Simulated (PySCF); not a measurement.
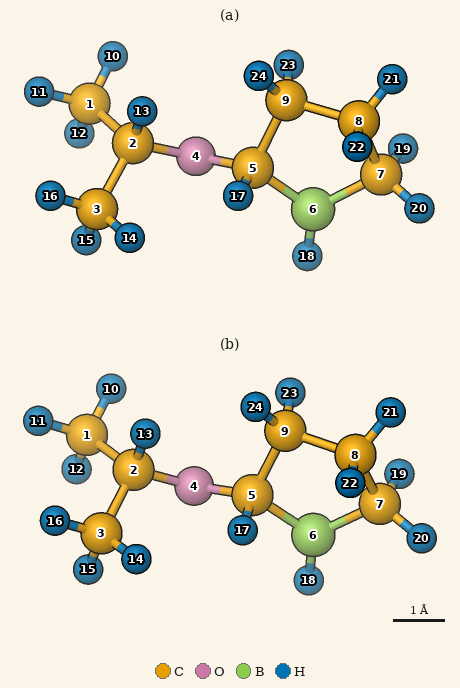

The structure of C₇H₁₅BO before (top) and after (bottom) a relaxation, at one scale.

Style: ball-and-stick. Shown face on.

The start comes from GFN2-xTB. Its atoms were then displaced at random by about 0.01 Å.

Theory: PBE0-D3(BJ)/def2-SVP geometry optimisation, gas phase in PySCF. 

What changed between the two?

After 7 geometry steps the energy has fallen by 6.15 kcal/mol. H14 moves most after the best rigid fit: 0.24 Å. Largest moves by element: H 0.24 Å, C 0.17 Å, B 0.10 Å, O 0.06 Å. Near-neighbour distances that change, for instance: B6–H18 1.160 → 1.207 Å, C8–H21 1.058 → 1.102 Å, C7–H19 1.084 → 1.114 Å, C5–C9 1.567 → 1.540 Å. Bond angles that change, for instance: B6–C5–H17 106.1° → 98.0°, B6–C7–H19 106.9° → 101.3°, O4–C5–C9 112.8° → 117.1°.

Time and hardware: the PBE0-D3(BJ)/def2-SVP geometry optimisation behind this (24 atoms in its input) needed 4.9 min on one thread of Arm Neoverse N1, with a peak memory of 0.94 GiB. The host was shared with other jobs, which can slow a run.
